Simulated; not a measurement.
**Geometry relaxation of C₂H₂ClSi (charge +1) (part 2 of 2)**

The same run, continued: C₂H₂ClSi, charge +1; RKS PBE0/def2-SVP. It belongs to a series of runs on one base structure; here: end point B relaxed.

Geometry of the input (Å):
```
Si -0.6407  1.2524  -1.0042
C  0.3623  0.3867  0.1187
C  0.5463  -0.7864  0.7454
Cl -0.3928  -2.1768  0.6367
H  -1.2773  2.1940  -1.9068
H  1.2547  0.6766  0.6734
```

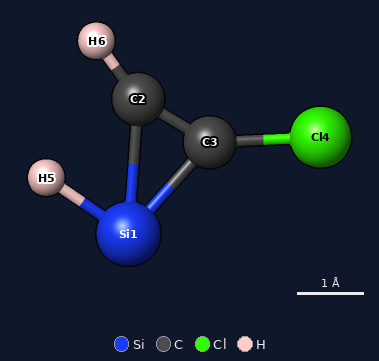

Figure 1. The geometry at step 15 of the log (ball-and-stick view, seen on its broad side; atoms are numbered from 1 in the order of the input).

**Trajectory as extended XYZ, continued**
```
6
Properties=species:S:1:pos:R:3:forces:R:3 step=5 energy=-22476.45897
Si   -1.1117    0.8396   -1.1609   -0.0661   1.1274  -0.5657
C     0.3856    0.3520    0.1433    1.4885   0.2926   0.9960
C     0.3551   -0.8340    0.6096   -1.1769   0.0893  -0.8409
Cl   -0.2504   -2.2961    0.7986    0.5620   0.1941   0.2935
H    -0.6946    2.3643   -1.5507   -0.0036  -1.2871   0.5855
H     1.1685    1.1208    0.4233   -0.8039  -0.4162  -0.4684
6
Properties=species:S:1:pos:R:3:forces:R:3 step=6 energy=-22476.77344
Si   -1.1889    0.8470   -1.2219    0.4160   0.5005   0.0713
C     0.4000    0.3775    0.1504    0.0735   0.2187  -0.0548
C     0.2576   -0.8089    0.5342   -0.4089  -0.2851  -0.1339
Cl   -0.1835   -2.3032    0.8453    0.1790   0.1447   0.0485
H    -0.5737    2.2802   -1.4233   -0.1255  -0.6566   0.2128
H     1.1411    1.1541    0.3784   -0.1340   0.0778  -0.1440
6
Properties=species:S:1:pos:R:3:forces:R:3 step=7 energy=-22476.77113 accepted=F
Si   -1.1361    0.8153   -1.1708   -0.5939   0.3823  -0.6204
C     0.3540    0.4045    0.0983    0.3615  -1.0167   0.8068
C     0.1820   -0.7866    0.4963    0.2834   0.5670  -0.1997
Cl   -0.1513   -2.2971    0.8530   -0.0046   0.3340  -0.0724
H    -0.4567    2.1919   -1.2946   -0.1411  -0.1847  -0.0138
H     1.0606    1.2187    0.2809    0.0947  -0.0819   0.0995
6
Properties=species:S:1:pos:R:3:forces:R:3 step=8 energy=-22476.82368
Si   -1.1779    0.8397   -1.2127    0.1199   0.1657   0.0095
C     0.3875    0.3884    0.1382    0.0680   0.2001  -0.0496
C     0.2220   -0.7971    0.5077   -0.1062  -0.1334  -0.0006
Cl   -0.1695   -2.2928    0.8486    0.0250  -0.0256   0.0218
H    -0.5242    2.2263   -1.3607   -0.0351  -0.2228   0.0807
H     1.1148    1.1820    0.3420   -0.0716   0.0160  -0.0618
6
Properties=species:S:1:pos:R:3:forces:R:3 step=9 energy=-22476.83000
Si   -1.1747    0.8350   -1.2106   -0.0119  -0.0249  -0.0094
C     0.3877    0.3942    0.1269   -0.0089  -0.1251   0.0755
C     0.2095   -0.7923    0.4963    0.0185   0.1371  -0.0401
Cl   -0.1693   -2.2885    0.8506   -0.0040  -0.0007  -0.0088
H    -0.4989    2.1965   -1.3243    0.0069   0.0182   0.0029
H     1.0984    1.2017    0.3242   -0.0005  -0.0046  -0.0201
6
Properties=species:S:1:pos:R:3:forces:R:3 step=10 energy=-22476.83004
Si   -1.1747    0.8341   -1.2102   -0.0117  -0.0249  -0.0094
C     0.3884    0.3944    0.1270   -0.0086  -0.1207   0.0751
C     0.2096   -0.7919    0.4961    0.0170   0.1333  -0.0398
Cl   -0.1703   -2.2881    0.8499   -0.0036  -0.0009  -0.0086
H    -0.4991    2.1958   -1.3238    0.0063   0.0179   0.0026
H     1.0987    1.2022    0.3240    0.0006  -0.0048  -0.0199
6
Properties=species:S:1:pos:R:3:forces:R:3 step=11 energy=-22476.84181
Si   -1.1691    0.6955   -1.1506    0.1204  -0.0140   0.1167
C     0.4904    0.4447    0.1669    0.0503  -0.0326   0.0124
C     0.2008   -0.7337    0.4659   -0.3057  -0.0135  -0.2322
Cl   -0.3110   -2.2244    0.7304    0.1472   0.1560   0.0517
H    -0.5380    2.0858   -1.2396   -0.0597  -0.0598  -0.0322
H     1.1795    1.2787    0.2902    0.0474  -0.0360   0.0836
6
Properties=species:S:1:pos:R:3:forces:R:3 step=12 energy=-22476.87512
Si   -1.1694    0.6040   -1.1092    0.2813  -0.0576   0.2461
C     0.5698    0.4763    0.1678   -0.2830  -0.5803   0.1441
C     0.1737   -0.6879    0.4147   -0.3073   0.6796  -0.5448
Cl   -0.3900   -2.1701    0.6713    0.2146   0.0029   0.1336
H    -0.5730    2.0067   -1.1895   -0.0099  -0.0553  -0.0150
H     1.2415    1.3176    0.3080    0.1044   0.0107   0.0361
6
Properties=species:S:1:pos:R:3:forces:R:3 step=13 energy=-22476.96145
Si   -1.1562    0.4448   -1.0210    0.3742   0.1976   0.2693
C     0.6592    0.5534    0.1806   -1.5696  -2.5127   0.1303
C     0.0638   -0.5842    0.2919    0.4902   2.9647  -1.0638
Cl   -0.4731   -2.0859    0.5810    0.3635  -0.8223   0.5848
H    -0.5988    1.8488   -1.0848    0.2146   0.0530   0.0213
H     1.3575    1.3697    0.3154    0.1271   0.1196   0.0581
6
Properties=species:S:1:pos:R:3:forces:R:3 step=14 energy=-22477.19940
Si   -1.1515    0.4616   -1.0016   -0.1922   0.0471  -0.0841
C     0.6023    0.5640    0.1384   -0.8736  -1.2173   0.0183
C    -0.0347   -0.5561    0.1942    0.3918   1.3108  -0.2606
Cl   -0.3720   -2.1039    0.6558    0.3183  -0.0441   0.1620
H    -0.5255    1.8343   -1.0457    0.2710  -0.0470   0.0945
H     1.3340    1.3466    0.3221    0.0847  -0.0495   0.0699
6
Properties=species:S:1:pos:R:3:forces:R:3 step=15 energy=-22477.32337
Si   -1.2285    0.4901   -1.0203   -0.6436  -0.0812  -0.3836
C     0.5066    0.5966    0.1057    0.3576   0.7937  -0.1379
C    -0.1509   -0.5013    0.1333    0.1319  -1.2632   0.4684
Cl   -0.2103   -2.0960    0.7067   -0.0214   0.9983  -0.3291
H    -0.3899    1.7662   -0.9985    0.4146  -0.2396   0.4104
H     1.3256    1.2911    0.3362   -0.2391  -0.2080  -0.0282
6
Properties=species:S:1:pos:R:3:forces:R:3 step=16 energy=-22477.56676
Si   -1.3063    0.4988   -1.0640   -0.1265  -0.4727   0.1080
C     0.4719    0.6264    0.0682    0.1253   1.7695  -0.7352
C    -0.1705   -0.4805    0.0964   -0.9235  -1.8146   0.0794
Cl   -0.1635   -2.0541    0.7247    0.0539   0.9903  -0.3151
H    -0.2738    1.6667   -0.8840    0.6817  -0.4720   0.7114
H     1.2948    1.2893    0.3219    0.1891  -0.0005   0.1515
6
Properties=species:S:1:pos:R:3:forces:R:3 step=17 energy=-22477.95314
Si   -1.3472    0.4703   -1.0619   -1.2786   0.1710  -0.8985
C     0.4444    0.6618    0.0220   -0.2431   2.7331  -1.3549
C    -0.2423   -0.4443    0.0106    0.1856  -3.0325   1.4333
Cl   -0.1192   -1.9788    0.7311    0.0266   0.8801  -0.3818
H    -0.1810    1.5530   -0.7556    1.1595  -0.3094   0.8933
H     1.2978    1.2847    0.3170    0.1500  -0.4423   0.3086
6
Properties=species:S:1:pos:R:3:forces:R:3 step=18 energy=-22478.08689
Si   -1.4314    0.4725   -1.1116   -0.2809  -0.5737   0.0372
C     0.3746    0.7304   -0.0547    2.5267  -1.8971   2.3465
C    -0.2668   -0.4448   -0.0075   -0.5708  -0.8904   0.1040
Cl   -0.0586   -1.9331    0.7507    0.1615   0.7886  -0.2649
H    -0.0546    1.4654   -0.6343   -1.5376   3.4177  -2.4045
H     1.2895    1.2563    0.3204   -0.2989  -0.8451   0.1817
6
Properties=species:S:1:pos:R:3:forces:R:3 step=19 energy=-22478.42449
Si   -1.4783    0.4185   -1.1250    0.0380   0.0245   0.0102
C     0.3899    0.7187   -0.0455   -0.2680   1.1279  -0.6078
C    -0.2953   -0.4329   -0.0202    0.0562  -0.9544   0.4336
Cl   -0.0124   -1.9016    0.7651   -0.0486   0.6235  -0.2936
H    -0.0586    1.5897   -0.6877    0.1166  -0.4356   0.2422
H     1.3073    1.1542    0.3764    0.1058  -0.3858   0.2154
6
Properties=species:S:1:pos:R:3:forces:R:3 step=20 energy=-22478.44175
Si   -1.4833    0.3957   -1.1194    0.0302   0.1035  -0.0258
C     0.3999    0.7365   -0.0454   -0.3833   0.5263  -0.4452
C    -0.2825   -0.4234   -0.0148   -0.0296  -0.3875   0.1432
Cl   -0.0330   -1.8874    0.7454    0.1536   0.1240   0.0443
H    -0.0716    1.5745   -0.6901    0.2045  -0.0894   0.1624
H     1.3232    1.1509    0.3875    0.0246  -0.2769   0.1212
6
Properties=species:S:1:pos:R:3:forces:R:3 step=21 energy=-22478.39064 accepted=F
Si   -1.4024    0.3958   -1.1441   -0.5920  -0.0853  -0.3062
C     0.3372    0.7670   -0.0485    0.5576  -0.6431   0.1939
C    -0.2877   -0.4398    0.0261   -0.2975   0.5453  -0.2634
Cl   -0.0213   -1.9109    0.7658    0.2603   0.4569  -0.0395
H    -0.0919    1.6468   -0.6546   -0.0242  -0.3661   0.1635
H     1.3186    1.0877    0.3183    0.0959   0.0922   0.2517
6
Properties=species:S:1:pos:R:3:forces:R:3 step=22 energy=-22478.47222
Si   -1.4890    0.3947   -1.1268   -0.0396   0.0436  -0.0415
C     0.3803    0.7456   -0.0610    0.0070   0.1436  -0.0392
C    -0.2937   -0.4242   -0.0187   -0.0620  -0.0882  -0.0050
Cl   -0.0035   -1.8692    0.7569    0.1296   0.0706   0.0515
H    -0.0596    1.5937   -0.6844    0.0586   0.0205   0.0198
H     1.3182    1.1060    0.3971   -0.0936  -0.1900   0.0145
6
Properties=species:S:1:pos:R:3:forces:R:3 step=23 energy=-22478.48763
Si   -1.5125    0.3963   -1.1380    0.0026  -0.0333   0.0159
C     0.3596    0.7531   -0.0707    0.1096  -0.0087   0.0171
C    -0.3124   -0.4196   -0.0319   -0.0857  -0.0327  -0.0375
Cl    0.0492   -1.8339    0.7725    0.0070   0.0193   0.0050
H    -0.0360    1.6146   -0.6874   -0.0071   0.0467   0.0015
H     1.3047    1.0361    0.4187   -0.0264   0.0087  -0.0021
6
Properties=species:S:1:pos:R:3:forces:R:3 step=24 energy=-22478.48776
Si   -1.5147    0.3916   -1.1405   -0.0120  -0.0019  -0.0091
C     0.3643    0.7503   -0.0799   -0.0202   0.0049   0.0603
C    -0.3139   -0.4209   -0.0370    0.0022   0.0326  -0.0065
Cl    0.0499   -1.8284    0.7780    0.0091  -0.0120  -0.0067
H    -0.0370    1.6233   -0.6773    0.0101  -0.0201  -0.0239
H     1.3040    1.0308    0.4198    0.0107  -0.0035  -0.0141
6
Properties=species:S:1:pos:R:3:forces:R:3 step=25 energy=-22478.48811
Si   -1.5163    0.3915   -1.1394   -0.0049   0.0023  -0.0038
C     0.3618    0.7522   -0.0741   -0.0025   0.0024  -0.0045
C    -0.3156   -0.4195   -0.0345    0.0120   0.0194  -0.0064
Cl    0.0514   -1.8299    0.7741   -0.0003  -0.0084   0.0073
H    -0.0332    1.6202   -0.6836   -0.0019  -0.0120   0.0079
H     1.3045    1.0321    0.4206   -0.0023  -0.0037  -0.0006
```

**Key numbers**

- outcome: converged
- total energy: −22478.4881 eV
- mean-field energy: −22478.4881 eV
- largest force (length of the vector) at the end: 0.024 eV/Å
- hardware: 1 thread of Intel Xeon (Granite Rapids), 64 GiB of memory available, shared host
- wall time: 37 s
- peak memory: 0.16 GiB
